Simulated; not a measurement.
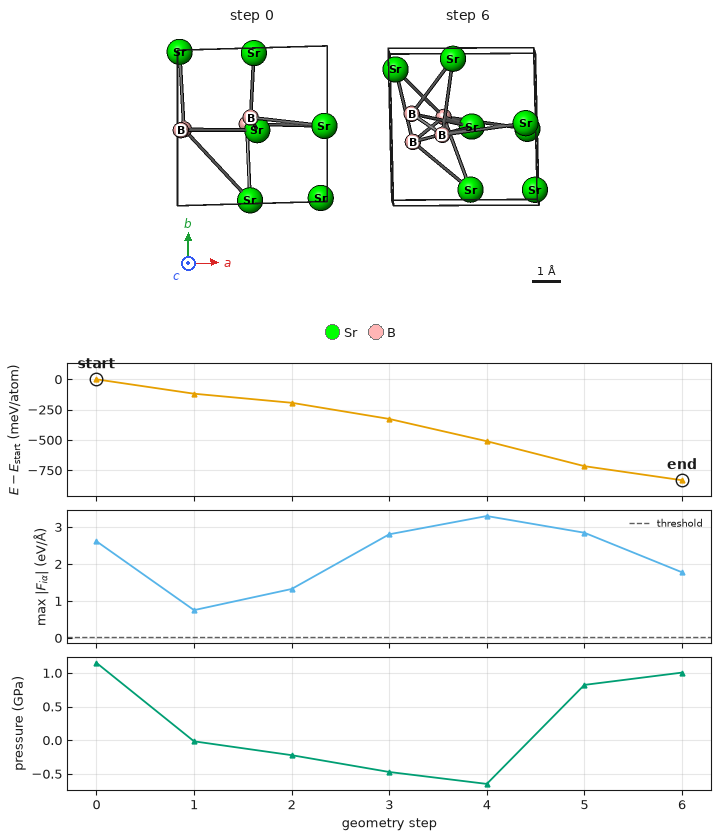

First and last geometry of a relaxation of crystalline Sr$_{3}$B$_{2}$ (a generated structure, set up in P1) (coarse preliminary run), with the history of the run. A ball-and-stick model of the cell of the calculation, seen along the c axis.

Method: DFT PBE, scalar-relativistic, plane waves, PAW.

The input:
```yaml
crystal:
  lattice:
    - [-2.7028610122, 4.6626009272, 0.077360176]
    - [-0.0544164597, 0.0613170314, 5.6025262393]
    - [8.0905583674, 4.6521943797, -0.0274748196]
  atoms:
    - { symbol: Sr, position: [0.485300824, 0.0216553727, 0.1989181401] }
    - { symbol: Sr, position: [0.95747139, 0.023783328, 0.636939276] }
    - { symbol: Sr, position: [1.0142738315, -0.0111829138, 0.3473142129] }
    - { symbol: Sr, position: [0.5106416284, -0.0327188259, 0.8454434031] }
    - { symbol: Sr, position: [0.5330166898, 0.4713091599, 0.5062808394] }
    - { symbol: Sr, position: [-0.0179258449, 0.4861139861, -0.0026775919] }
    - { symbol: B, position: [0.4631362889, 0.5121461454, 0.1524596221] }
    - { symbol: B, position: [1.022070701, 0.485255666, 0.6666444128] }
    - { symbol: B, position: [1.0431349258, 0.4901125475, 0.3427222109] }
    - { symbol: B, position: [0.4888795654, 0.553525534, 0.8059554745] }
basis:
  ecutwfc: 420
kpoints:
  mp_grid: { grid: [4, 4, 4] }
hamiltonian:
  xc: pbe
scf:
  occupations: { method: gaussian, width: 0.2 }
  lower_state_search: "off"
output:
  forces: true
  stress: true
  eigenvalues: true
relax:
  adjacent_minimum: "off"
  f_tol: 0.025
  max_steps: 60
  cell: { stress_tol: 0.25 }
```

Run as
```bash
dft run input.yaml --threads 1 --pin off --max-ram 2048MiB --backend cpu --events-out ev --progress --plain --runs-dir out
```

Question: What do the curves and the structures tell?

Answer: The run was cut off at its time limit before the relaxation converged, so the last structure is only a point on the way. The atom that moves furthest relative to the cell is B10 (0.98 Å roughly along [−3 −3 −1]). Largest moves by element: B 0.98 Å, Sr 0.59 Å. Cell: a 5.390 → 5.241 Å (−2.8 %), b 5.603 → 5.466 Å (−2.4 %), c 9.333 → 9.570 Å (+2.5 %), α 90.3° → 87.8°, β 90.2° → 91.0°, γ 88.4° → 91.1°. Volume −2.8 %. Among the contacts that change: Sr2–B10 4.461 → 2.983 Å, B8–B10 2.862 → 1.544 Å, B7–B9 2.888 → 1.679 Å, Sr4–B8 4.164 → 2.978 Å. New near contacts form: B7–B9 (2.89 → 1.68 Å), B8–B10 (2.86 → 1.54 Å). Bond angles that change, for instance: B8–Sr6–B9 170.2° → 136.8°, Sr3–Sr1–B7 98.1° → 127.5°, B8–Sr5–B9 58.6° → 86.8°. The space group stays P1 (No. 1). After 6 geometry steps the energy has fallen by 831 meV per atom. The largest force component goes from 2.6 to 1.8 eV/Å. Pressure: 1.15 GPa at the start and 1.01 GPa at the end. The run took 5.2 min on 1 thread of Arm Neoverse V2, on a shared host, peak memory 0.61 GiB.
